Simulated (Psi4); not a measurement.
# CPO− (SMILES [O-]C#P), step by step

Aim: a structure relaxation (PBE0-D4/cc-pVTZ), then vibrational wavenumbers, then a single-point energy (CCSD(T)/cc-pVDZ), then the excited states (TD-PBE0/cc-pVTZ) of CPO−. 

Program for the calculation: Psi4 1.11.

## Step 1: The system as given

CPO− has 3 atoms, charge -1, and is taken as a singlet. As SMILES, `[O-]C#P`. The coordinates come from a GFN2-xTB relaxation. The run starts from this shape.

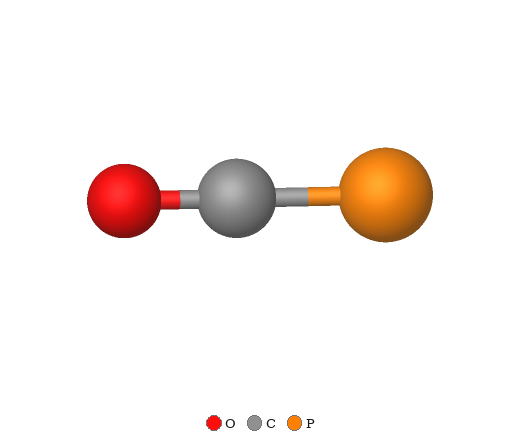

Viewed from a chosen angle; oxygen red, carbon grey, phosphorus orange.

## Step 2: A geometry optimisation at PBE0-D4/cc-pVTZ (density fitting) (run 1)

job.dat reads:

```
memory 1600 mb

molecule geom {
  -1 1
  O      0.777240     0.927660     0.529290
  C      0.076510     0.090600     0.052160
  P     -0.853750    -1.018250    -0.581450
  units angstrom
}

set {
  basis cc-pVTZ
  reference rks
  geom_maxiter 60
}

energy_value, wavefunction = optimize("pbe0-d4", return_wfn=True)
print_variables()
```

Run with:

```bash
$ psi4 -i job.dat -o job.out -n 1
```

job.out:

```text
Psi4 1.11 release

gradient() will perform analytic gradient computation.

   => Loading Basis Set <=

    Name: CC-PVTZ
    Role: ORBITAL
    Keyword: BASIS

   => PBE0-D4(BJ,EEQ)ATM: Empirical Dispersion <=

        a1 =       0.400856
        a2 =       5.029288
       alp =      16.000000
        s6 =       1.000000
        s8 =       1.200655
        s9 =       1.000000
        ga =       3.000000
        gc =       2.000000
        wf =       6.000000

         ---------------------------------------------------------
                                   SCF
                              RKS Reference
                        1 Threads,   1525 MiB Core
         ---------------------------------------------------------

  ==> Geometry <==

    Molecular point group: cs
    Full point group: Cs

    Geometry (in Angstrom), charge = -1, multiplicity = 1:

       Center              X                  Y                   Z               Mass
    ------------   -----------------  -----------------  -----------------  -----------------
         O            1.206641608377     1.194831579714     0.000000000000    15.994914619570
         C            0.360552078953     0.356095911223     0.000000000000    12.000000000000
         P           -0.762798992614    -0.754973840057     0.000000000000    30.973761998420

  Running in cs symmetry.

  Rotational constants: A = 3127973.94917  B =      0.19860  C =      0.19860 [cm^-1]
  Rotational constants: A = 93774299878.06691  B =   5953.92053  C =   5953.92016 [MHz]
  Nuclear repulsion =   74.376985910853563

  Charge       = -1
  Multiplicity = 1
  Electrons    = 30
  Nalpha       = 15
  Nbeta        = 15

  ==> Algorithm <==

  SCF Algorithm Type is DF.
  DIIS enabled.
  MOM disabled.
  Fractional occupation disabled.
  Guess Type is SAD.
  Energy threshold   = 1.00e-08
  Density threshold  = 1.00e-08
  Integral threshold = 1.00e-12

  ==> Primary Basis <==

  Basis Set: CC-PVTZ
    Blend: CC-PVTZ
    Number of shells: 32
    Number of basis functions: 94
    Number of Cartesian functions: 109
    Spherical Harmonics?: true
    Max angular momentum: 3

  ==> DFT Potential <==

   => LibXC <=

    Version 7.1.2

   => Composite Functional: PBE0-D4BJEEQATM <=

    PBE0-d4bjeeqatm Hyb-GGA Exchange-Correlation Functional

    Deriv               =              1
    GGA                 =           TRUE
    Meta                =          FALSE

    Exchange Hybrid     =           TRUE
    MP2 Hybrid          =          FALSE

   => Exchange Functionals <=

    0.7500   Perdew, Burke & Ernzerhof

   => Exact (HF) Exchange <=

    0.2500               HF

   => Correlation Functionals <=

    1.0000   Perdew, Burke & Ernzerhof

   => LibXC Density Thresholds  <==

    XC_HYB_GGA_XC_PBEH:  1.00E-15

   => Molecular Quadrature <=

    Radial Scheme          =       TREUTLER
    Pruning Scheme         =           NONE
    Nuclear Scheme         =       TREUTLER

    Blocking Scheme        =         OCTREE
    BS radius alpha        =              1
    Pruning alpha          =              1
    Radial Points          =             75
    Spherical Points       =            302
    Total Points           =          64300
    Total Blocks           =            556
    Max Points             =            256
    Max Functions          =             94
    Weights Tolerance      =       1.00E-15

   => Loading Basis Set <=

    Name: (CC-PVTZ AUX)
    Role: JKFIT
    Keyword: DF_BASIS_SCF

  ==> Integral Setup <==

  DFHelper Memory: AOs need 0.021 GiB; user supplied 0.960 GiB.
  SCF_SUBTYPE=INCORE selected. In-core MEM_DF algorithm will be used.
  Using in-core AOs.

  ==> MemDFJK: Density-Fitted J/K Matrices <==

    J tasked:                   Yes
    K tasked:                   Yes
    wK tasked:                   No
    Memory [MiB]:               982
    Algorithm:                 Core
    Schwarz Cutoff:           1E-12
    Mask sparsity (%):       0.0000
    Fitting Condition:        1E-10

   => Auxiliary Basis Set <=

  Basis Set: (CC-PVTZ AUX)
    Blend: CC-PVTZ-JKFIT
    Number of shells: 87
    Number of basis functions: 279
    Number of Cartesian functions: 337
    Spherical Harmonics?: true
    Max angular momentum: 4

  Cached 100.0% of DFT collocation blocks in 0.158 [GiB].

  Minimum eigenvalue in the overlap matrix is 1.0494167665E-03.
  Reciprocal condition number of the overlap matrix is 2.2974961386E-04.
    Using symmetric orthogonalization.

  ==> Pre-Iterations <==

  SCF Guess: Superposition of Atomic Densities via on-the-fly atomic UHF (no occupation information).

   -------------------------
    Irrep   Nso     Nmo
   -------------------------
     A'        63      63
     A"        31      31
   -------------------------
    Total      94      94
   -------------------------

  ==> Iterations <==

                           Total Energy        Delta E     RMS |[F,P]|

   @DF-RKS iter SAD:  -453.97268536152615   -4.53973e+02   0.00000e+00
[... 2 lines left out ...]
   @DF-RKS iter   3:  -454.48563787499330   -1.01013e+00   3.54414e-03 ADIIS/DIIS
[... 2 lines left out ...]
   @DF-RKS iter   6:  -454.51526709966498   -2.97621e-03   1.07478e-04 ADIIS/DIIS
[... 2 lines left out ...]
   @DF-RKS iter   9:  -454.51530304093171   -4.76005e-08   3.26067e-07 DIIS
[... 2 lines left out ...]
  Energy and wave function converged.
[... 36 lines left out ...]
    Nuclear Repulsion Energy =             74.3769859108535627
[... 2 lines left out ...]
    DFT Exchange-Correlation Energy =     -28.1429609727429835
[... 2 lines left out ...]
    Total Energy =                       -454.5153030411590294
[... 16 lines left out ...]
 Dipole Z            :          0.0000000            0.0000000            0.0000000
[... 115 lines left out ...]
	Measures of convergence in internal coordinates in au.
[... 81 lines left out ...]
    Weights Tolerance      =       1.00E-15
[... 43 lines left out ...]
   @DF-RKS iter   1:  -454.51637666971919   -8.84062e-03   2.79126e-04 ADIIS/DIIS
[... 2 lines left out ...]
   @DF-RKS iter   4:  -454.51659215717973   -3.61579e-06   1.38068e-05 DIIS
[... 2 lines left out ...]
   @DF-RKS iter   7:  -454.51659267538349   -9.37843e-09   8.99880e-08 DIIS
[... 2 lines left out ...]
  Energy and wave function converged.
[... 16 lines left out ...]
    Nuclear Repulsion Energy =             73.3335837010500740
[... 2 lines left out ...]
    DFT Exchange-Correlation Energy =     -28.1227888675852675
[... 2 lines left out ...]
    Total Energy =                       -454.5165926754092993
[... 16 lines left out ...]
 Dipole Z            :          0.0000000            0.0000000            0.0000000
[... 84 lines left out ...]
	Measures of convergence in internal coordinates in au.
[... 70 lines left out ...]
    Weights Tolerance      =       1.00E-15
[... 28 lines left out ...]
   @DF-RKS iter   1:  -452.79699543506354    7.42176e-01   2.48755e-02 ADIIS/DIIS
[... 2 lines left out ...]
   @DF-RKS iter   4:  -454.13090604072079   -3.49504e-01   1.43846e-02 ADIIS/DIIS
[... 2 lines left out ...]
   @DF-RKS iter   7:  -454.51659906401574   -1.11511e-04   6.84206e-05 DIIS
[... 2 lines left out ...]
   @DF-RKS iter  10:  -454.51661318894634   -5.94849e-08   8.98440e-07 DIIS
[... 2 lines left out ...]
   @DF-RKS iter  13:  -454.51661319129818   -3.08091e-11   8.10639e-09 DIIS
[... 13 lines left out ...]
  @DF-RKS Final Energy:  -454.51661319129818
[... 5 lines left out ...]
    Two-Electron Energy =                 279.6927354398901002
[... 2 lines left out ...]
    VV10 Nonlocal Energy =                  0.0000000000000000
[... 16 lines left out ...]
 Dipole Y            :          0.0000000            0.0000000            0.0000000
[... 83 lines left out ...]
	                                 ==> Convergence Check <==
[... 8 lines left out ...]
	  Convergence Criteria     1.00e-06 *    3.00e-04 *             o    1.20e-03 *             o
[... 85 lines left out ...]
   @DF-RKS iter   0:  -454.51675051564615   -4.54517e+02   3.60226e-05
[... 2 lines left out ...]
   @DF-RKS iter   3:  -454.51661393061119   -6.24156e-06   2.12751e-06 DIIS
[... 2 lines left out ...]
   @DF-RKS iter   6:  -454.51661394145901   -4.96243e-11   3.04494e-08 DIIS
[... 2 lines left out ...]
  Energy and wave function converged.
[... 36 lines left out ...]
    Nuclear Repulsion Energy =             73.2441679139739676
[... 2 lines left out ...]
    DFT Exchange-Correlation Energy =     -28.1213607228190909
[... 2 lines left out ...]
    Total Energy =                       -454.5166139414610029
[... 16 lines left out ...]
 Dipole Z            :         -0.6926746            1.0136294            0.3209547
[... 15 lines left out ...]
    Geometry (in Angstrom), charge = -1, multiplicity = 1:

       Center              X                  Y                   Z               Mass
    ------------   -----------------  -----------------  -----------------  -----------------
         O           -0.000022674967     0.000000000000     1.721092061384    15.994914619570
         C           -0.000022674967     0.000000000000     0.526351049138    12.000000000000
         P            0.000020494242     0.000000000000    -1.092696882143    30.973761998420

  Nuclear repulsion =   73.244167913973968

   => Molecular Quadrature <=

    Radial Scheme          =       TREUTLER
    Pruning Scheme         =           NONE
    Nuclear Scheme         =       TREUTLER

    Blocking Scheme        =         OCTREE
    BS radius alpha        =              1
    Pruning alpha          =              1
    Radial Points          =             75
    Spherical Points       =            302
    Total Points           =          64324
    Total Blocks           =            556
    Max Points             =            256
    Max Functions          =             94
    Weights Tolerance      =       1.00E-15

  -Total Gradient:
     Atom            X                  Y                   Z
    ------   -----------------  -----------------  -----------------
       1        0.000001874309     0.000000000000     0.000140144280
       2       -0.000003261423     0.000000000000    -0.000218578852
       3        0.000001385385     0.000000000000     0.000062851049

	total time  =          3 seconds =       0.05 minutes

    			-----------------------------------------

    			 OPTKING 3.0: for geometry optimizations

    			        with contributions from

    			-----------------------------------------

	                            ===> Fragment 1 <==

	 Z (Atomic Numbers)          Masses                          Geom
	       8.000000            15.994915         -0.00004285  0.00000000  3.25239263
	       6.000000            12.000000         -0.00004285  0.00000000  0.99465933
	      15.000000            30.973762          0.00003873  0.00000000 -2.06489785

	 - Coordinate -           - BOHR/RAD -       - ANG/DEG -
	 R(1,2)           =         2.257733           1.194741
	 R(2,3)           =         3.059557           1.619048
	 L(1,2,3)         =         3.141566         179.998472
	 l(1,2,3)         =         3.141593         180.000000

	        --- Internal Coordinate Step in ANG or DEG, aJ/ANG or AJ/DEG ---
	-------------------------------------------------------------------------------
	           Coordinate      Previous         Force          Change          New
	           ----------      --------        ------          ------        ------
	               R(1,2)       1.19474       -0.00120       -0.00009       1.19465
	               R(2,3)       1.61905        0.00056        0.00009       1.61913
	             L(1,2,3)     179.99847        0.00000        0.00119     179.99967
	             l(1,2,3)     180.00000        0.00000        0.00000     180.00000
	-------------------------------------------------------------------------------

	                                 ==> Convergence Check <==

	Measures of convergence in internal coordinates in au.

	Criteria marked as inactive (o), active & met (*), and active & unmet ( ).

	----------------------------------------------------------------------------------------------
	   Step    Total Energy     Delta E     Max Force     RMS Force      Max Disp      RMS Disp
	----------------------------------------------------------------------------------------------
	  Convergence Criteria     1.00e-06 *    3.00e-04 *             o    1.20e-03 *             o
	----------------------------------------------------------------------------------------------
	     4    -454.51661394   -7.50e-07 *    1.45e-04 *    8.03e-05 o    1.73e-04 *    1.20e-04 o  ~
	----------------------------------------------------------------------------------------------

Next Geometry in Ang
	Fragment 1 (Ang)

	    O  -0.0000281291  -0.0000000000   1.7210598279
	    C  -0.0000131969   0.0000000000   0.5264105733
	    P   0.0000164702  -0.0000000000  -1.0927241728

    Final optimized geometry and variables:
    Molecular point group: cs
    Full point group: C1v

    Geometry (in Angstrom), charge = -1, multiplicity = 1:

    O           -0.000022674967     0.000000000000     1.721092061384
    C           -0.000022674967     0.000000000000     0.526351049138
    P            0.000020494242     0.000000000000    -1.092696882143

  Variable Map:
  ----------------------------------------------------------------------------
  "CURRENT ENERGY"                                  =>    -454.516613941461
  "CURRENT REFERENCE ENERGY"                        =>    -454.516613941461
  "DD SOLVATION ENERGY"                             =>       0.000000000000
  "DFT FUNCTIONAL TOTAL ENERGY"                     =>    -454.514739107315
  "DFT TOTAL ENERGY"                                =>    -454.516613941461
  "DFT VV10 ENERGY"                                 =>       0.000000000000
  "DFT XC ENERGY"                                   =>     -28.121360722819
  "DISPERSION CORRECTION ENERGY"                    =>      -0.001874834146
  "GRID ELECTRONS ALPHA"                            =>      15.000000052052
  "GRID ELECTRONS BETA"                             =>      15.000000052052
  "GRID ELECTRONS TOTAL"                            =>      30.000000104104
  "NUCLEAR REPULSION ENERGY"                        =>      73.244167913974
  "ONE-ELECTRON ENERGY"                             =>    -779.324693149899
  "OPTIMIZATION ITERATIONS"                         =>       4.000000000000
  "PBE0-D4(BJ,EEQ)ATM DISPERSION CORRECTION ENERGY" =>      -0.001874834146
  "PCM POLARIZATION ENERGY"                         =>       0.000000000000
  "PE ENERGY"                                       =>       0.000000000000
  "SCF ITERATION ENERGY"                            =>    -454.516613941461
  "SCF ITERATIONS"                                  =>       8.000000000000
  "SCF TOTAL ENERGY"                                =>    -454.516613941461
  "TWO-ELECTRON ENERGY"                             =>     279.687146851429
  "XC GRID RADIAL POINTS"                           =>      75.000000000000
  "XC GRID SPHERICAL POINTS"                        =>     302.000000000000
  "XC GRID TOTAL POINTS"                            =>   64324.000000000000

  Array Variable Map:
  ----------------------------------------------------------------------------
  "-D GRADIENT"                                     =>      -0.000000001464 ... -0.000091318028 3 by 3
  "CURRENT DIPOLE"                                  =>      -0.000005304727 ... 0.320954715432 1 by 3
  "CURRENT GRADIENT"                                =>       0.000001874309 ... 0.000062851049 3 by 3
  "DFT TOTAL GRADIENT"                              =>       0.000001874309 ... 0.000062851049 3 by 3
  "DISPERSION CORRECTION GRADIENT"                  =>      -0.000000001464 ... -0.000091318028 3 by 3
  "PBE0-D4(BJ,EEQ)ATM DISPERSION CORRECTION GRADIENT" =>      -0.000000001464 ... -0.000091318028 3 by 3
  "SCF DIPOLE"                                      =>      -0.000005304727 ... 0.320954715432 1 by 3
  "SCF TOTAL ENERGIES"                              =>    -454.516750515646 ... -454.516613941461 1 by 9
  "SCF TOTAL GRADIENT"                              =>       0.000001874309 ... 0.000062851049 3 by 3

    Psi4 run time: 0:00:44.13

[set-up sections that repeat, and orbital energies of the middle runs, are left out above]
```

On the terminal:

```text
Optimizer: Optimization complete!
```

It took 48 s on 1 thread of Intel Xeon Platinum 8488C (Sapphire Rapids), shared host; peak memory 0.53 GiB.

Step by step:

```csv
step,energy from the first frame kept (eV),largest force (eV/Å)
0,0.0000,1.8435
1,-0.0351,0.3028
2,-0.0357,0.0684
3,-0.0357,0.0112
```

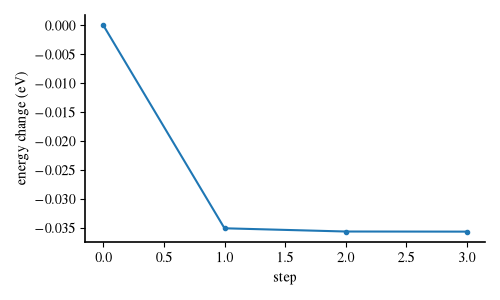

Energy along the run.

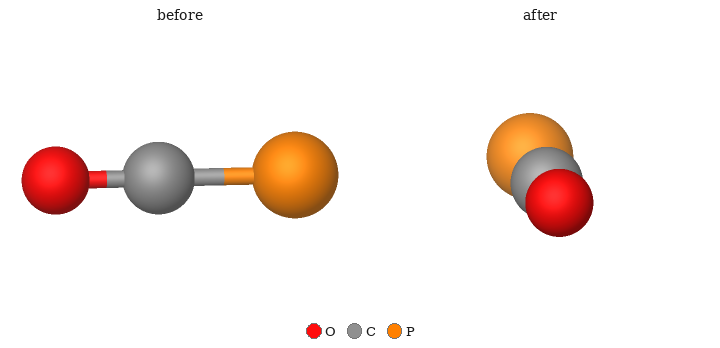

Before and after, at one scale.

After the run. Bond lengths: O1–C2 1.195 Å, C2–P3 1.619 Å. Angles: O1–C2–P3 180.0°.

## Step 3: The harmonic vibrations at PBE0-D4/cc-pVTZ (density fitting) (run 2)

input.in reads:

```
memory 1600 mb

molecule {
  -1 1
  O      0.000000     0.000000    -1.336177
  C      0.000000     0.000000    -0.141436
  P      0.000000     0.000000     1.477612
}

set basis cc-pVTZ
set t 298.15
set rotational_symmetry_number 1

e, wfn = freq('pbe0-d4', return_wfn=True)
print_variables()
```

Run with:

```bash
$ psi4 input.in input.out -n 1
```

input.out (excerpt; [...] marks lines left out):

```text
[...]
  Running in c2v symmetry.
[...]
  Nuclear repulsion =   73.244166443529480
[...]
  Multiplicity = 1
[...]
  Nalpha       = 15
  Nbeta        = 15
[...]
    Number of basis functions: 94
[...]
   @DF-RKS iter   1:  -454.23061833311220   -3.04562e-01   1.45334e-02 ADIIS/DIIS
[...]
  Running in cs symmetry.
[...]
   @DF-RKS iter  11:  -454.51661384565546   -1.93268e-12   7.65910e-09 DIIS
[...]
    Orbital Energies [Eh]
    ---------------------
    Doubly Occupied:
       1Ap   -76.965650     2Ap   -19.016568     3Ap   -10.096885
       4Ap    -6.347375     5Ap    -4.483801     1App   -4.481079
       6Ap    -4.481079     7Ap    -0.884084     8Ap    -0.465167
       9Ap    -0.298824     2App   -0.217000    10Ap    -0.217000
      11Ap    -0.145094     3App   -0.006598    12Ap    -0.006598
[...]
  @DF-RKS Final Energy:  -454.51661384565546
   => Energetics <=
    Nuclear Repulsion Energy =             73.2441586805922782
    One-Electron Energy =                -779.3246759901985570
    Two-Electron Energy =                 279.6871389337314895
    DFT Exchange-Correlation Energy =     -28.1213606356402082
    Empirical Dispersion Energy =          -0.0018748341404187
    VV10 Nonlocal Energy =                  0.0000000000000000
    Total Energy =                       -454.5166138456554563
[...]
  -Total Gradient:
     Atom            X                  Y                   Z
    ------   -----------------  -----------------  -----------------
       1        0.000000000000     0.000077291800    -0.000140382201
       2        0.000000000000    -0.000134476520     0.000218651534
       3        0.000000000000     0.000057105051    -0.000062686585
[...]
  ==> Harmonic Vibrational Analysis <==
[...]
  Freq [cm^-1]                 523.0387            523.0387            831.9409
[...]
  IR activ [km/mol]             0.0001              0.0001              0.0006
[...]
  Freq [cm^-1]                1904.0803
[...]
  IR activ [km/mol]           1013.7264
[...]
  Total E_0, Enthalpy at 0 [K]                                                         -454.50799769 [Eh]
[...]
  Total H, Enthalpy at  298.15 [K]                                                     -454.50420725 [Eh]
[...]
  Total G, Gibbs energy at  298.15 [K]                                                 -454.53052855 [Eh]
[...]
```

The script printed:

```text
Warning: used thermodynamics relations inappropriate for low-frequency modes: ['523.0387' '523.0387']
```

It took 1.7 min on 1 thread of Intel Xeon Platinum 8488C (Sapphire Rapids), shared host; peak memory 0.54 GiB.

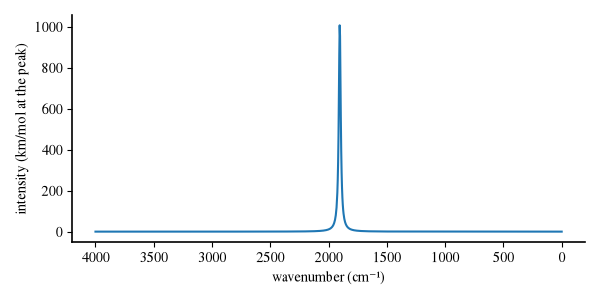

Harmonic infrared spectrum, unscaled, lines broadened by 10 cm⁻¹.

(Part 1 of 2 ends here.)
